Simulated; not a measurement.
**Photoemission of Si(111) with OH**

Aim: core-level components, unfolded bands and work function of Si(111) with OH.

Main program and level: unnamed code; DFT, PBE, plane-wave PAW, scalar-relativistic; PAW set soft_1, in the first sound run; inputs show where later runs differ.

### 1. The starting structure

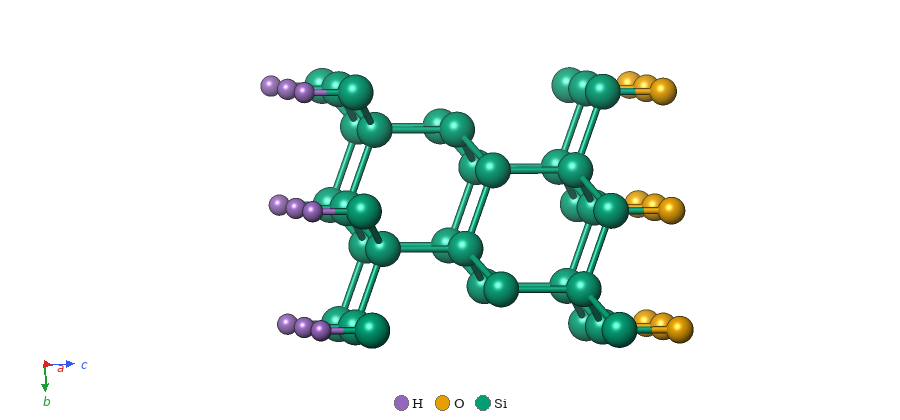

Start, viewed from the side, with the c axis across the page; hydrogen purple, oxygen orange, silicon teal. Some periodic images of atoms are drawn too.

The cell holds 36 atoms: 8 H, 4 O and 24 Si. Its edges and angles: a = 7.679 Å, b = 7.679 Å, c = 24.634 Å, α = 90.0°, β = 90.0°, γ = 60.0°. It derives from Si. How the cell was made: terminated face; group: OH; share of top atoms: 1; rest: H; oxygen in back bonds: 0; lower face: H. Regions: ad, 8 atoms (4 O and 4 H); L1, 4 atoms (4 Si); L2, 4 atoms (4 Si); L3, 4 atoms (4 Si); mid, 4 atoms (4 Si); rest, 12 atoms (8 Si and 4 H). Vacuum lies along c.

### 2. Relaxing the atoms

The cut or typed positions aren't at rest, and spectra shift with geometry, so the relaxation comes first. 12 atoms are held to stand for the bulk. A dipole correction cancels the field between unlike faces.

input.yaml

```yaml
crystal:
  lattice:
    - [7.6791796437, 0.0, 0.0]
    - [3.8395898218, 6.6503646517, 0.0]
    - [0.0, 0.0, 24.6337769138]
  atoms:
    - { symbol: H, position: [0.114595574, 0.0, 0.715837323] }
    - { symbol: H, position: [0.614595574, 0.0, 0.715837323] }
    - { symbol: H, position: [0.114595574, 0.5, 0.715837323] }
    - { symbol: H, position: [0.614595574, 0.5, 0.715837323] }
    - { symbol: O, position: [0.0, 0.0, 0.699599455] }
    - { symbol: O, position: [0.5, 0.0, 0.699599455] }
    - { symbol: O, position: [0.0, 0.5, 0.699599455] }
    - { symbol: O, position: [0.5, 0.5, 0.699599455] }
    - { symbol: Si, position: [0.0, 0.0, 0.629776626] }
    - { symbol: Si, position: [0.5, 0.0, 0.629776626] }
    - { symbol: Si, position: [0.0, 0.5, 0.629776626] }
    - { symbol: Si, position: [0.5, 0.5, 0.629776626] }
    - { symbol: Si, position: [0.833333333, 0.333333333, 0.597960434] }
    - { symbol: Si, position: [0.333333333, 0.333333333, 0.597960434] }
    - { symbol: Si, position: [0.833333333, 0.833333333, 0.597960434] }
    - { symbol: Si, position: [0.333333333, 0.833333333, 0.597960434] }
    - { symbol: Si, position: [0.833333333, 0.333333333, 0.502511856] }
    - { symbol: Si, position: [0.333333333, 0.333333333, 0.502511856] }
    - { symbol: Si, position: [0.833333333, 0.833333333, 0.502511856] }
    - { symbol: Si, position: [0.333333333, 0.833333333, 0.502511856] }
    - { symbol: Si, position: [0.166666667, 0.166666667, 0.470695663] }
    - { symbol: Si, position: [0.666666667, 0.166666667, 0.470695663] }
    - { symbol: Si, position: [0.166666667, 0.666666667, 0.470695663] }
    - { symbol: Si, position: [0.666666667, 0.666666667, 0.470695663] }
    - { symbol: Si, position: [0.166666667, 0.166666667, 0.375247085] }
    - { symbol: Si, position: [0.666666667, 0.166666667, 0.375247085] }
    - { symbol: Si, position: [0.166666667, 0.666666667, 0.375247085] }
    - { symbol: Si, position: [0.666666667, 0.666666667, 0.375247085] }
    - { symbol: Si, position: [0.0, 0.0, 0.343430893] }
    - { symbol: Si, position: [0.5, 0.0, 0.343430893] }
    - { symbol: Si, position: [0.0, 0.5, 0.343430893] }
    - { symbol: Si, position: [0.5, 0.5, 0.343430893] }
    - { symbol: H, position: [0.0, 0.0, 0.284162677] }
    - { symbol: H, position: [0.5, 0.0, 0.284162677] }
    - { symbol: H, position: [0.0, 0.5, 0.284162677] }
    - { symbol: H, position: [0.5, 0.5, 0.284162677] }
kpoints:
  mp_grid: { grid: [3, 3, 1] }
scf:
  occupations: { method: fermi_dirac, width: 0.02 }
  n_extra_bands: 25
hamiltonian:
  xc: pbe
  pseudopotentials: { kind: paw, paw: { folder: soft_1 } }
output:
  forces: true
  write_potential: true
  volumetric_format: []
efield:
  axis: 3
  dipole_correction: true
relax:
  f_tol: 0.03
  max_steps: 70
  constraints: [{ sites: [24, 25, 26, 27, 28, 29, 30, 31, 32, 33, 34, 35] }]
```

Command:

```
$ dft run input.yaml --threads 4 --pin off --max-ram 11264MiB --backend cpu --events-out ev --progress --plain --runs-dir out
```

Numbers of over 12 decimals in the logs are rounded to 6 here.

The program printed:

```text
scf.n_extra_bands = 25 over 64 filled bands (N_el = 128.0): the run solves 89 bands
Engine: dft, x86_64-unknown-linux-gnu
Pseudopotentials: kind: paw
Pseudopotential: H, paw, valence charge 1, recommended cutoff 420 eV (normal), soft_1/H.paw
Pseudopotential: O, paw, valence charge 6, recommended cutoff 420 eV (normal), soft_1/O.paw
Pseudopotential: Si, paw, valence charge 4, recommended cutoff 420 eV (normal), soft_1/Si.paw
Functional definition: PBE
  parameter kappa = 0.804
  parameter beta = 0.066725
  exchange = pbe_x(kappa = kappa, mu = beta*pi^2/3)
  correlation = pbe_c(beta = beta)
Crystal: 36 atoms, lattice volume = 1258.031 Å³
Basis set: ecut = 420 eV, 24545 PW (Γ), exchange–correlation on 108×108×360 points (8 copies of the dense FFT grid, shifted against one another)
Bands: 89, of which v1, the nominal top of the filled ones, is band 64 counted from 1 (63 counted from 0)
Symmetry: 4 space group operations
Space group: P1 (ITA 1), of the structure as read, at distance tolerance 1.1e-4 Å
k-points: 5 of 9 (time reversal used)
Non-local potential: H, projectors of the file, l = 0: 2, l = 1: 1
Non-local potential: O, projectors of the file, l = 0: 2, l = 1: 2, l = 2: 1
Non-local potential: Si, projectors of the file, l = 0: 2, l = 1: 2, l = 2: 1
PAW form: soft (Blöchl's): semilocal exchange-correlation on the pseudo side does not see the compensation charge
PAW one-centre angular grid: H, 110 points (default); XC on 64 Gauss nodes
PAW one-centre angular grid: O, 110 points (default); XC on 64 Gauss nodes
PAW one-centre angular grid: Si, 110 points (default); XC on 64 Gauss nodes
Initial density: superposition of atomic densities (neutral atoms: chi_scale 0, normalization atom)
Initial wavefunctions: pseudopotential atomic-orbital guess
Functional: x = pbe(κ = 0.804, μ = 0.219515), c = pbe(β = 0.066725)
SCF iter   1: F=—  HF=-17667.059652 eV  |F-HF|=—  |Δ(HF+E_count)|=         —  Δρ=5.45e-2  dr2=3.58e1  ethr=3.10e-3  p=-0.000 e·Å  D=-1.01e-7 V/Å  ΔV_dip=0.00 eV  dr2_dipole=1.22e-1  V_vac-E_F(+/−)=6.27/6.27 eV  ⟨swp⟩=10.2  Hψ=2841  notcnv=0  defer=12
efield: sawtooth ramp at fractional position 0.9500 (placed from the atoms, in the widest stretch of the axis that holds none; the zero of the levels goes with the place), width 0.1000; the density the first Hamiltonian is built on has a dipole p = -0.000 e·Å; the dipole correction subtracts the counter field D = -1.01e-7 V/Å, which shifts the + side's vacuum level by +0.00 eV against the − side's; the planar-averaged density in the ramp window peaks in size at 1.7e-6 e/Å³
preconditioner: auto → Resta (q_TF=auto, 1.864 Å⁻¹)  ε∞=2.8  [insulator: Δε(μ)=1.299 eV  Ē_g=8.609 eV  σ=0.020 eV  W_gap=1.00  n_scr=134 (ndim 8)  ℏωp=11.5 eV  f_vac=0.470  D(μ)=0.00/eV (n_scr^D=0)  ε∞_Penn≈2.8  vacuum switching on, ρ_ref=5.4e-3 e/Å³]
SCF iter   2: F=—  HF=-17658.871851 eV  |F-HF|=—  |Δ(HF+E_count)|=    8.19e0  Δρ=2.74e-2  dr2=7.56e0  ethr=3.10e-3  p=-0.230 e·Å  D=-3.31e-2 V/Å  ΔV_dip=0.82 eV  dr2_dipole=3.04e-1  V_vac-E_F(+/−)=6.17/5.36 eV  ⟨swp⟩=3.8  Hψ=1182  notcnv=0  defer=91
SCF iter   3: F=—  HF=-17657.686113 eV  |F-HF|=—  |Δ(HF+E_count)|=    1.19e0  Δρ=1.17e-2  dr2=2.35e0  ethr=3.10e-3  p=0.138 e·Å  D=1.99e-2 V/Å  ΔV_dip=-0.49 eV  dr2_dipole=2.92e-1  V_vac-E_F(+/−)=4.69/5.18 eV  ⟨swp⟩=3.0  Hψ=898  notcnv=0  defer=90
SCF iter   4: F=—  HF=-17657.344478 eV  |F-HF|=—  |Δ(HF+E_count)|=   3.42e-1  Δρ=2.66e-3  dr2=7.60e-1  ethr=1.83e-3  p=-0.297 e·Å  D=-4.28e-2 V/Å  ΔV_dip=1.05 eV  dr2_dipole=3.49e-1  V_vac-E_F(+/−)=4.89/3.84 eV  ⟨swp⟩=4.2  Hψ=1009  notcnv=0  defer=84
SCF iter   5: F=—  HF=-17657.241756 eV  |F-HF|=—  |Δ(HF+E_count)|=   1.03e-1  Δρ=1.39e-3  dr2=2.56e-2  ethr=5.94e-4  p=-0.059 e·Å  D=-8.42e-3 V/Å  ΔV_dip=0.21 eV  dr2_dipole=9.05e-4  V_vac-E_F(+/−)=4.43/4.22 eV  ⟨swp⟩=4.0  Hψ=776  notcnv=0  defer=80
SCF iter   6: F=—  HF=-17657.251372 eV  |F-HF|=—  |Δ(HF+E_count)|=   9.62e-3  Δρ=6.04e-4  dr2=4.86e-3  ethr=2.00e-5  p=-0.075 e·Å  D=-1.07e-2 V/Å  ΔV_dip=0.26 eV  dr2_dipole=2.78e-5  V_vac-E_F(+/−)=4.36/4.09 eV  ⟨swp⟩=3.2  Hψ=703  notcnv=0  defer=80
SCF iter   7: F=—  HF=-17657.254671 eV  |F-HF|=—  |Δ(HF+E_count)|=   3.30e-3  Δρ=1.45e-4  dr2=7.17e-4  ethr=3.80e-6  p=-0.066 e·Å  D=-9.54e-3 V/Å  ΔV_dip=0.24 eV  dr2_dipole=6.18e-5  V_vac-E_F(+/−)=4.31/4.08 eV  ⟨swp⟩=2.0  Hψ=741  notcnv=0  defer=80
SCF iter   8: F=—  HF=-17657.254715 eV  |F-HF|=—  |Δ(HF+E_count)|=   4.36e-5  Δρ=4.74e-5  dr2=2.90e-5  ethr=5.60e-7  p=-0.070 e·Å  D=-1.01e-2 V/Å  ΔV_dip=0.25 eV  dr2_dipole=5.50e-9  V_vac-E_F(+/−)=4.31/4.06 eV  ⟨swp⟩=2.0  Hψ=541  notcnv=0  defer=80
SCF iter   9: F=-17657.254737 eV  HF=-17657.254735 eV  |F-HF|=1.82e-6  |Δ(HF+E_count)|=   2.01e-5  Δρ=1.24e-5  dr2=1.77e-6  ethr=1.76e-8  p=-0.070 e·Å  D=-1.01e-2 V/Å  ΔV_dip=0.25 eV  dr2_dipole=1.15e-8  V_vac-E_F(+/−)=4.31/4.06 eV  ⟨swp⟩=13.0  Hψ=4476  notcnv=0
SCF 1 converged in 9 iterations: F = -17657.254737 eV  dr2 = 1.77e-6
  greatest PAW one-centre occupation: 0.863 electrons in one spin orbital (limit 2), on the O atom at site 7 (counted from 0), in its partial waves of l = 0
relax step   1: F+E_penalty+E_count = -17657.25473677 eV  Δ(F+E_penalty+E_count) = +0.000e0 eV  max|allowed force component| = 8.885e-1 eV/Å  Δτ_max = 0.0000 Å  (9 SCF iters, dr2 threshold 2.25e-5 eV, accepted)
Initial density: handed on by an earlier stage of this run
Initial wavefunctions: those handed on with the density
iter 1 solved again at ethr=6.00e-4 eV; its pass at ethr=3.10e-3 eV (dr2=7.68e-1 eV) is discarded
SCF iter   1: F=—  HF=-17657.476798 eV  |F-HF|=—  |Δ(HF+E_count)|=         —  Δρ=1.15e-2  dr2=7.67e-1  ethr=6.00e-4  p=-0.070 e·Å  D=-1.01e-2 V/Å  ΔV_dip=0.25 eV  dr2_dipole=3.74e-3  V_vac-E_F(+/−)=4.30/4.05 eV  ⟨swp⟩=1.8  Hψ=2036  notcnv=0  defer=68
efield: sawtooth ramp at fractional position 0.9500 (handed on by an earlier solve), width 0.1000; the density the first Hamiltonian is built on has a dipole p = -0.070 e·Å; the dipole correction subtracts the counter field D = -1.01e-2 V/Å, which shifts the + side's vacuum level by +0.25 eV against the − side's; the planar-averaged density in the ramp window peaks in size at 3.4e-6 e/Å³
preconditioner: auto → Resta (q_TF=auto, 1.864 Å⁻¹)  ε∞=3.0  [insulator: Δε(μ)=0.932 eV  Ē_g=8.013 eV  σ=0.020 eV  W_gap=1.00  n_scr=134 (ndim 8)  ℏωp=11.5 eV  f_vac=0.498  D(μ)=0.00/eV (n_scr^D=0)  ε∞_Penn≈3.0  vacuum switching on, ρ_ref=4.7e-3 e/Å³]
[...]
SCF iter   3: F=-17657.412342 eV  HF=-17657.412342 eV  |F-HF|=2.85e-8  |Δ(HF+E_count)|=   3.80e-8  Δρ=2.03e-6  dr2=4.77e-8  ethr=7.81e-11  p=0.054 e·Å  D=7.73e-3 V/Å  ΔV_dip=-0.19 eV  dr2_dipole=3.93e-9  V_vac-E_F(+/−)=3.84/4.03 eV  ⟨swp⟩=9.0  Hψ=3320  notcnv=0
SCF 10 converged in 3 iterations: F = -17657.412342 eV  dr2 = 4.77e-8
relax step  10: F+E_penalty+E_count = -17657.41234156 eV  Δ(F+E_penalty+E_count) = -1.186e-6 eV  max|allowed force component| = 1.679e-2 eV/Å  Δτ_max = 0.0000 Å  (3 SCF iters, accepted)
NSCF: frozen V_eff on 5 k-points
the band table was solved once a step of the walk had ended and its energy, with any forces and stress, was formed, with the checks that follow a solve (3081 applications of the Hamiltonian). They found nothing against the state; the energy, forces and stress were not computed again (output.eigenvalues in the input reference)
WARN: The output density's exchange-correlation potential varies sharply where the density is thin. Do not read a vacuum level from v_tot or v_xc, or from such a field of the output density. On a cell that repeats whose density bears no net charge and no dipole along the vacuum's axis use v_es (v_loc + v_h of the components); under efield.dipole_correction with no amplitude use v_es + v_field, which holds any externa [...]
SCF converged after 3 iterations
Free energy (F): -17657.412342 eV
Harris-Foulkes:  -17657.412342 eV  (|F-HF|=2.85e-8)
Internal energy: -17657.412342 eV  (E = F + TS)
E sigma→0 (E₀):  -17657.412342 eV
Fermi energy:    0.511160 eV
Dipole field:    D = 0.007699 V/Å  (p = 0.053523 e·Å, saw-weighted, corrected)
Work function:   Φ+ = 3.8371 eV   Φ− = 4.0267 eV
Levels:          The Fermi level and band energies are counted from a zero that moves with the ramp; work functions are not
--- Per-component energies (eV) ---
  E_band       = -779.909494
  E_kinetic    = 1762.287575
  E_local      = -36471.960370  (includes V_loc(G=0)·N_el)
  E_nonlocal   = 761.876341
  E_hartree    = 17493.301018
  E_xc         = -1708.407813
  E_vxc        = -1597.232098  (∫ρ·V_xc dr)
  E_paw        = -12936.100460  (= ΣΔE_a)
  E_vpaw       = -220.797377  (= ΣTr[D̂ρ^β])
  E_aug_tail   = -0.004052  (compensation charges beyond the density's cutoff)
  E_efield     = 0.000206  (sawtooth field / dipole correction)
  E_vefield    = -0.679748  (∫n·V_field dr)
  E_ewald      = 13441.595213
  E_smearing   = -0.000000  (= −TS)
  E_closure    = -0.000000  (closes the sum)
  Σ components = -17657.412342   (vs F -17657.412342, Δ=0.00e0)
--- Forces (eV/Å), atoms counted from 1 ---
  atom   1  H     -0.01678876    -0.00750695    -0.01267929
  atom   2  H     -0.01678876    -0.00750695    -0.01267929
  atom   3  H     -0.01678876    -0.00750695    -0.01267929
  atom   4  H     -0.01678876    -0.00750695    -0.01267929
  atom   5  O      0.01590679     0.00367436     0.01089602
  atom   6  O      0.01590679     0.00367436     0.01089602
  atom   7  O      0.01590679     0.00367436     0.01089602
  atom   8  O      0.01590679     0.00367436     0.01089602
  atom   9  Si    -0.00003195     0.00816056     0.00002245
  atom  10  Si    -0.00003195     0.00816056     0.00002245
  atom  11  Si    -0.00003195     0.00816056     0.00002245
  atom  12  Si    -0.00003195     0.00816056     0.00002245
  atom  13  Si    -0.00009586    -0.00301130     0.00233185
  atom  14  Si    -0.00009586    -0.00301130     0.00233185
  atom  15  Si    -0.00009586    -0.00301130     0.00233185
  atom  16  Si    -0.00009586    -0.00301130     0.00233185
  atom  17  Si    -0.00019522     0.00185522    -0.00104918
  atom  18  Si    -0.00019522     0.00185522    -0.00104918
  atom  19  Si    -0.00019522     0.00185522    -0.00104918
  atom  20  Si    -0.00019522     0.00185522    -0.00104918
  atom  21  Si    -0.00006109    -0.00093047     0.00144516
  atom  22  Si    -0.00006109    -0.00093047     0.00144516
  atom  23  Si    -0.00006109    -0.00093047     0.00144516
  atom  24  Si    -0.00006109    -0.00093047     0.00144516
  atom  25  Si     0.00094587    -0.00245220    -0.07935724
  atom  26  Si     0.00094587    -0.00245220    -0.07935724
  atom  27  Si     0.00094587    -0.00245220    -0.07935724
  atom  28  Si     0.00094587    -0.00245220    -0.07935724
  atom  29  Si    -0.00023729     0.00077807     0.84937118
  atom  30  Si    -0.00023729     0.00077807     0.84937118
  atom  31  Si    -0.00023729     0.00077807     0.84937118
  atom  32  Si    -0.00023729     0.00077807     0.84937118
  atom  33  H      0.00049828    -0.00055939    -0.77097782
  atom  34  H      0.00049828    -0.00055939    -0.77097782
  atom  35  H      0.00049828    -0.00055939    -0.77097782
  atom  36  H      0.00049828    -0.00055939    -0.77097782
  max |Σ_I F_I| component: 2.37e-4 eV/Å
--- Band table (eV; the first three rows and the last of 5) ---
  k-point 0: bands = [... 60 lower, -0.4901, -0.4300, -0.0452, 0.0549, 0.9853, 0.9864, 0.9987, 1.4645, ... 21 higher]
  k-point 1: bands = [... 60 lower, -1.3865, -1.0253, -0.9482, -0.4140, 1.1196, 1.7275, 1.7875, 1.8933, ... 21 higher]
  k-point 2: bands = [... 60 lower, -1.3901, -1.0208, -0.9450, -0.4102, 1.1216, 1.7295, 1.7894, 1.8899, ... 21 higher]
  k-point 4: bands = [... 60 lower, -1.6817, -1.3841, -1.2943, -1.2926, 2.0541, 2.1936, 2.2606, 2.2610, ... 21 higher]
--- Relaxed structure (10 steps of the walk, 10 accepted, 0 SCFs on fresh bases) ---
  F+E_penalty+E_count = -17657.41234156 eV   max|allowed force component| = 1.679e-2 eV/Å
  atoms:
    - { symbol: H, position: [0.053830, 0.050196, 0.718609] }
    - { symbol: H, position: [0.553830, 0.050196, 0.718609] }
    - { symbol: H, position: [0.053830, 0.550196, 0.718609] }
    - { symbol: H, position: [0.553830, 0.550196, 0.718609] }
    - { symbol: O, position: [-0.011801, -0.012552, 0.699681] }
    - { symbol: O, position: [0.488199, -0.012552, 0.699681] }
    - { symbol: O, position: [-0.011801, 0.487448, 0.699681] }
    - { symbol: O, position: [0.488199, 0.487448, 0.699681] }
    - { symbol: Si, position: [-0.00211192, -0.00362615, 0.631353] }
    - { symbol: Si, position: [0.497888, -0.00362615, 0.631353] }
    - { symbol: Si, position: [-0.00211192, 0.496374, 0.631353] }
    - { symbol: Si, position: [0.497888, 0.496374, 0.631353] }
    - { symbol: Si, position: [0.831649, 0.330244, 0.599434] }
    - { symbol: Si, position: [0.331649, 0.330244, 0.599434] }
    - { symbol: Si, position: [0.831649, 0.830244, 0.599434] }
    - { symbol: Si, position: [0.331649, 0.830244, 0.599434] }
    - { symbol: Si, position: [0.833680, 0.333099, 0.503424] }
    - { symbol: Si, position: [0.333680, 0.333099, 0.503424] }
    - { symbol: Si, position: [0.833680, 0.833099, 0.503424] }
    - { symbol: Si, position: [0.333680, 0.833099, 0.503424] }
    - { symbol: Si, position: [0.166994, 0.166484, 0.471052] }
    - { symbol: Si, position: [0.666994, 0.166484, 0.471052] }
    - { symbol: Si, position: [0.166994, 0.666484, 0.471052] }
    - { symbol: Si, position: [0.666994, 0.666484, 0.471052] }
    - { symbol: Si, position: [0.166666667, 0.166667, 0.375247] }
    - { symbol: Si, position: [0.666667, 0.166667, 0.375247] }
    - { symbol: Si, position: [0.166667, 0.666667, 0.375247] }
    - { symbol: Si, position: [0.666667, 0.666667, 0.375247] }
    - { symbol: Si, position: [0.0, 0.0, 0.343431] }
    - { symbol: Si, position: [0.500000, 0.0, 0.343431] }
    - { symbol: Si, position: [-2.7755575615628914e-17, 0.500000, 0.343431] }
    - { symbol: Si, position: [0.500000, 0.500000, 0.343431] }
    - { symbol: H, position: [0.0, 0.0, 0.284162677] }
    - { symbol: H, position: [0.500000, 0.0, 0.284162677] }
    - { symbol: H, position: [-2.7755575615628914e-17, 0.500000, 0.284162677] }
    - { symbol: H, position: [0.500000, 0.500000, 0.284162677] }
```

The job ended after 3.6 min (4 threads of Intel Xeon at 2.50GHz (Skylake/Cascade Lake), shared host; peak memory 2.4 GiB; 13 min of CPU time).

Relaxation path:

```
step  energy less that of the first step (eV)  largest force component (eV/Å)
   1                                   0.0000                          0.8885
   2                                  -0.0520                          0.6606
   3                                  -0.0849                          0.7195
   4                                  -0.1240                          0.3728
   5                                  -0.1448                          0.2948
   6                                  -0.1571                          0.0083
   7                                  -0.1571                          0.0092
   8                                  -0.1572                          0.0694
   9                                  -0.1576                          0.0165
  10                                  -0.1576                          0.0168
```

The run keeps the 4 symmetry operations that it works with, so distortions that break them were not tested.

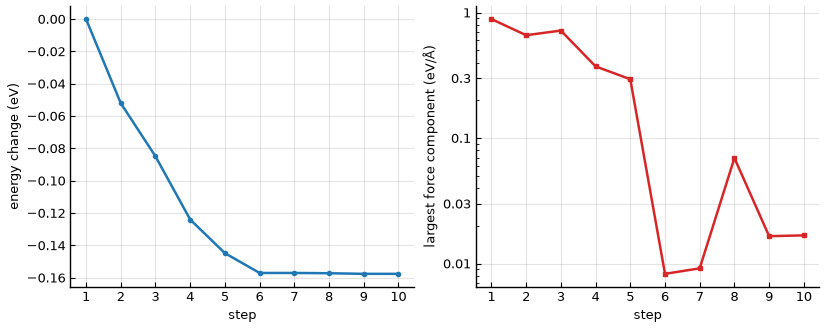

Energy and largest force along the relaxation.

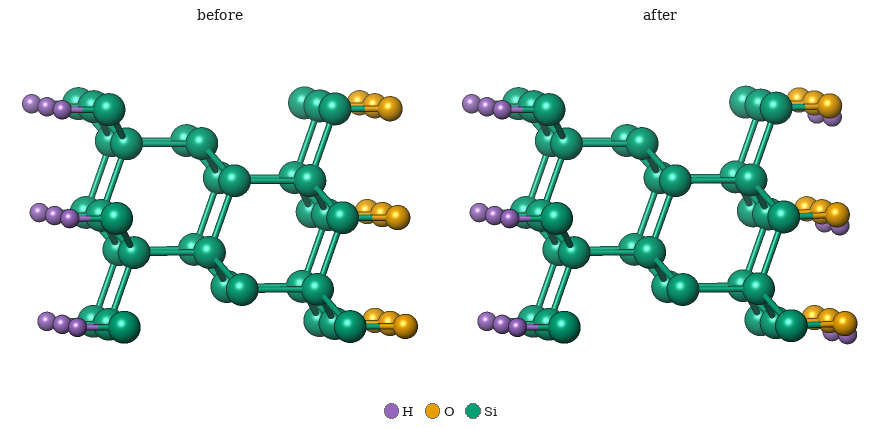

Before and after, at one scale.

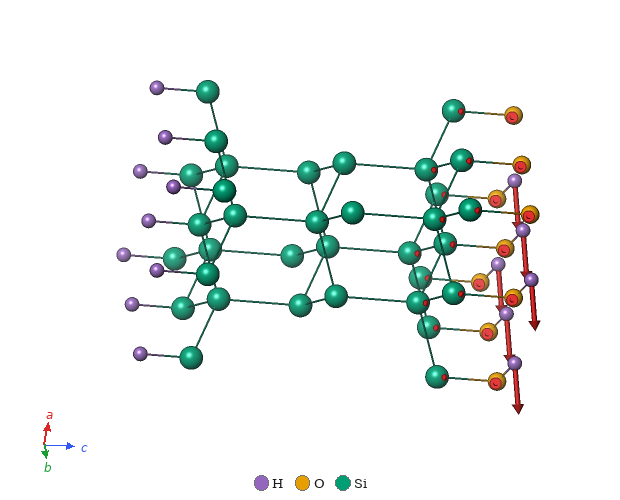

Displacements in the relaxation, exaggerated; the longest in the cell stands for 0.44 Å. Some periodic images of atoms are drawn too.

The atoms that moved most (Å):

```
atom      dx      dy     dz  length
  H4  -0.274   0.334  0.068   0.437
  H3  -0.274   0.334  0.068   0.437
  H2  -0.274   0.334  0.068   0.437
  H1  -0.274   0.334  0.068   0.437
  O8  -0.139  -0.083  0.002   0.162
  O7  -0.139  -0.083  0.002   0.162
  O6  -0.139  -0.083  0.002   0.162
  O5  -0.139  -0.083  0.002   0.162
```

This step gave:

* free energy: -17657.4123 eV
* Fermi energy: 0.5112 eV
* symmetry operations: 4
* gap on the k-mesh: 0.9304 eV
* ionisation potential, upper face: 4.293 eV
* upper vacuum level less the lowest empty level (Kohn–Sham affinity): 3.362 eV
* ionisation potential, lower face: 4.483 eV

The relaxation ends 4.4 meV an atom lower, with a largest force component of 0.017 eV/Å on the free atoms.

(Part 1 of 5 ends here.)

[Logs are printed without paths, hosts, clocks, repeated set-up lines and the standing remarks that a program may print on its own settings, such as how far it seeks lower states.]

[Hosts, paths, dates, database ids (printed as entryN), source tags and the programs' standing remarks are cut or masked in the printed files.]

[Maps of the electrostatic potential energy from the program leave out the sawtooth potential of an applied field or a dipole correction, so their vacuum need not be flat; work functions include it.]
